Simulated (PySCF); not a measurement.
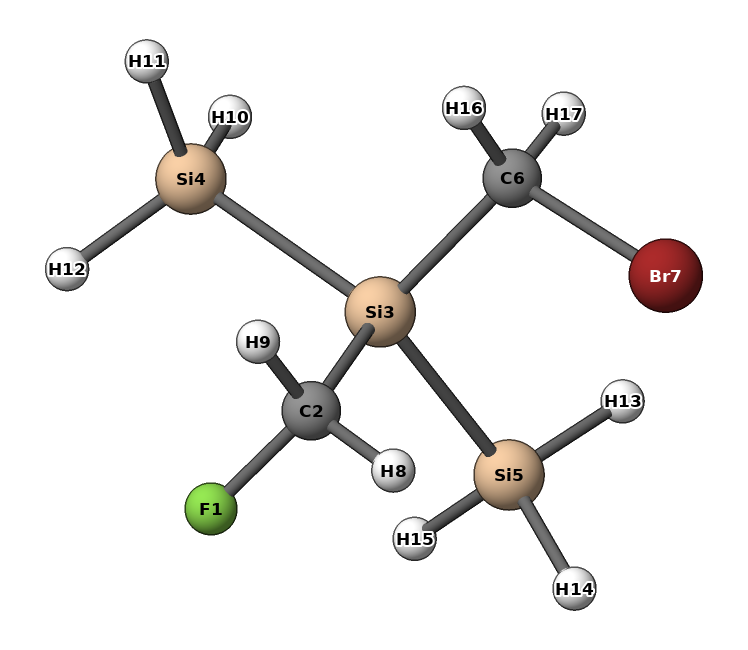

The questions are on IAO charges. The computed structure is the end point of a GFN2-xTB optimisation. No frequency run is at hand to confirm it as a minimum. Level of theory: PBE0/pcSseg-1, gas phase (PySCF 2.14.0).

Which atom carries the highest charge (most positive or least negative)?

Si3 (0.46 e).

And the lowest?

C6 (−0.55 e).

List the IAO charges.

| atom | value (e) |
| --- | --- |
| F1 | −0.33 |
| C2 | −0.21 |
| Si3 | 0.46 |
| Si4 | 0.29 |
| Si5 | 0.31 |
| C6 | −0.55 |
| Br7 | −0.06 |
| H8 | 0.15 |
| H9 | 0.14 |
| H10 | −0.10 |
| H11 | −0.09 |
| H12 | −0.08 |
| H13 | −0.09 |
| H14 | −0.08 |
| H15 | −0.10 |
| H16 | 0.17 |
| H17 | 0.17 |

The geometry is semi-empirical. Around Br, Si such bond lengths and angles can be off by a tenth of an ångström or more and by several degrees, and values that hang on the shape move with them.

Run time: the PBE0/pcSseg-1 NMR shielding run behind this (17 atoms in its input) took 82 s on one thread of Arm Neoverse N1, with a peak memory of 0.91 GiB. The host was shared, so the time is rough.
